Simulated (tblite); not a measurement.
**C5H11BOSi: frequency calculation**

System: C5H11BOSi.
Method: GFN2-xTB harmonic vibrations, gas phase (tblite 0.8.0).

It belongs to a series of runs on one base structure; here: H on B replaced by CH2OCH3.

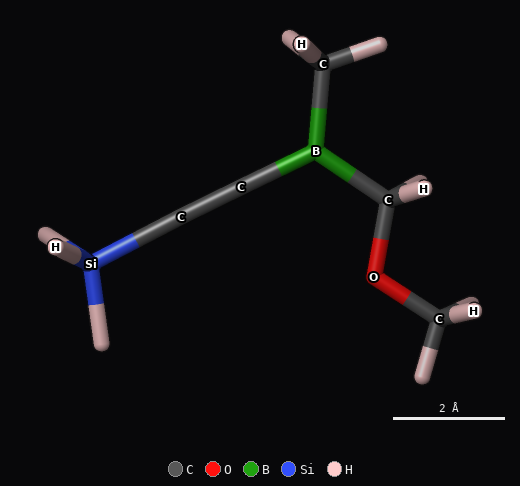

*The structure as given in the input (stick view, seen at a tilt).*

Bond lengths as drawn: B–C 1.50 to 1.59 Å, C–C 1.22 Å, C–H 1.09 to 1.11 Å, C–O 1.40 to 1.42 Å, C–Si 1.85 Å and H–Si 1.46 to 1.47 Å.

Input file
```
{"job": {"kind": "ir", "xc": "GFN2-xTB", "basis": "xTB"}, "charge": 0, "multiplicity": 1}
C     -2.626695     1.616060    -0.675274
O     -1.399481     1.010838    -0.379320
C     -1.533307    -0.338821     0.033428
B     -0.157189    -1.046358     0.393534
C     -0.165488    -2.555677     0.855867
C      1.131537    -0.282537     0.299479
C      2.170736     0.341733     0.216669
Si     3.728036     1.323693     0.075030
H     -2.410103     2.636121    -0.986429
H     -3.286773     1.636871     0.203131
H     -3.148946     1.092142    -1.487845
H     -2.045665    -0.913204    -0.760091
H     -2.209063    -0.387623     0.907120
H      0.207122    -2.638021     1.876393
H      0.510902    -3.153558     0.246595
H     -1.148018    -3.020300     0.823366
H      4.627882     0.617214    -0.842686
H      3.415489     2.658929    -0.439662
H      4.329222     1.411749     1.409769
```

The first line tells a small driver script what to run in tblite; the rest is the geometry in Å.

Run on 1 CPU thread, shared host.

Launch command:
```bash
OMP_NUM_THREADS=1 python <driver script> task.json out
```

Output
```
mode    cm-1     km/mol
  1      17.7      0.01
  2      33.5      2.39
  3      43.7      0.81
  4      66.8     10.15
  5      94.0      0.10
  6     112.2      0.05
  7     135.9      0.28
  8     199.2      0.73
  9     229.6      4.47
 10     254.7      0.89
 11     298.4      4.43
 12     353.4      1.46
 13     401.2      7.51
 14     479.2      1.08
 15     525.6     27.66
 16     534.4     56.76
 17     542.6     82.96
 18     692.6      0.02
 19     771.9    248.85
 20     784.0    176.47
 21     789.6    158.06
 22     800.4    352.08
 23     844.6    128.86
 24     886.3     14.91
 25     975.1     44.34
 26    1080.7    190.43
 27    1112.1     20.61
 28    1136.5      1.87
 29    1159.4     47.48
 30    1205.5     26.89
 31    1214.4    244.65
 32    1315.8     15.51
 33    1380.9     25.29
 34    1409.6      3.48
 35    1457.0     14.38
 36    1474.3      4.35
 37    1481.9      1.10
 38    1488.9      2.79
 39    1495.9      3.12
 40    2227.7      0.68
 41    2232.3    426.57
 42    2238.6    361.89
 43    2257.2    207.83
 44    2777.3     68.56
 45    2823.2     53.42
 46    2870.7     69.59
 47    2899.2     77.08
 48    3006.3     22.95
 49    3023.0     20.33
 50    3026.3     24.38
 51    3037.5     40.37
```

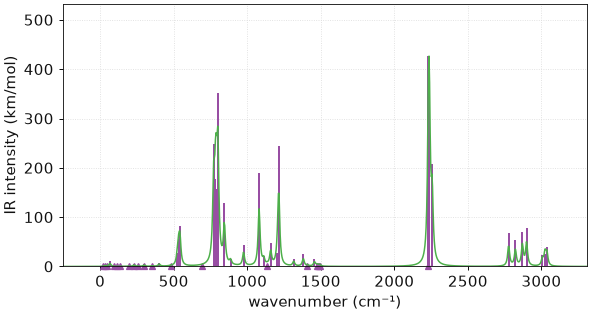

*Harmonic infrared spectrum, unscaled: sticks (degenerate modes added up, dark ones marked on the axis) with a Lorentzian envelope of 16 cm⁻¹ full width, scaled to the tallest stick.*

51 modes from 18 to 3038 cm⁻¹, none imaginary. The strongest line is at 2232 cm⁻¹ (427 km/mol).

Summary

- outcome: converged
- total energy: −632.7585 eV
- zero-point energy: 88.2030 kcal/mol
- wall time: 2.4 s
- peak memory: 0.18 GiB

Hardware: one thread of Intel Xeon at 2.5 GHz. The machine was shared with other jobs.
